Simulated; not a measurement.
```xyz
14

B    -0.3592    1.0253   -0.0095
N     0.6292    0.0225    0.8340
C     0.1871   -1.3762    0.9116
H     0.1520    2.1205    0.1550
H    -1.4272    0.9376    0.5732
H     1.5550    0.0706    0.4168
C    -0.3947    0.5578   -1.5471
H     0.7142    0.4103    1.7682
H     0.1423   -1.7848   -0.0957
H     0.8608   -1.9797    1.5229
H    -0.8160   -1.3919    1.3351
H    -0.9668    1.2849   -2.1315
H    -0.8764   -0.4121   -1.7200
H     0.5999    0.5152   -2.0132
```

The product side of a reaction path; geometry: PBE0-D4/def2-TZVP.

All numbers below come from an electronic-structure code, RKS PBE0-D4/def2-TZVPP.

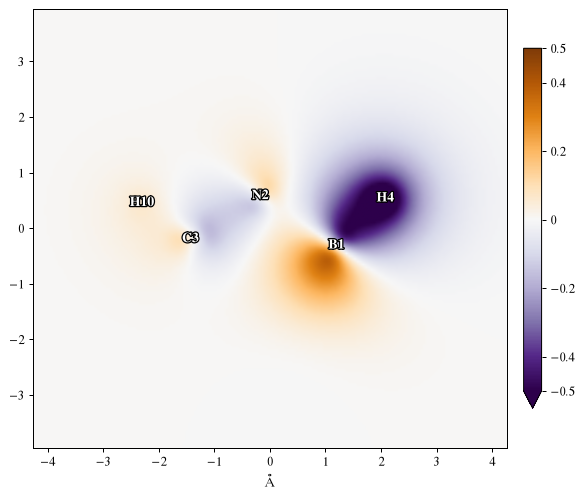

C2H10BN. The HOMO on the plane of atoms N2, C3 and H10 (values in Å⁻³ᐟ²; the overall sign is arbitrary).

What is the character of this orbital?

Answer. Its weight (Hirshfeld) is mainly on B1 (about 30 %), H4 (about 25 %), H5 (about 20 %) and C7 (about 10 %). Its energy is −7.33 eV.

The PBE0-D4/def2-TZVPP run behind this (14 atoms in its input) needed 2.4 s on 4 threads of Arm Neoverse V1. Command: `dft run in.yaml --threads 4 --pin off --events-out ev --progress --plain --max-ram 9574MiB`. The host was shared, so the time is rough. The program was a development build.
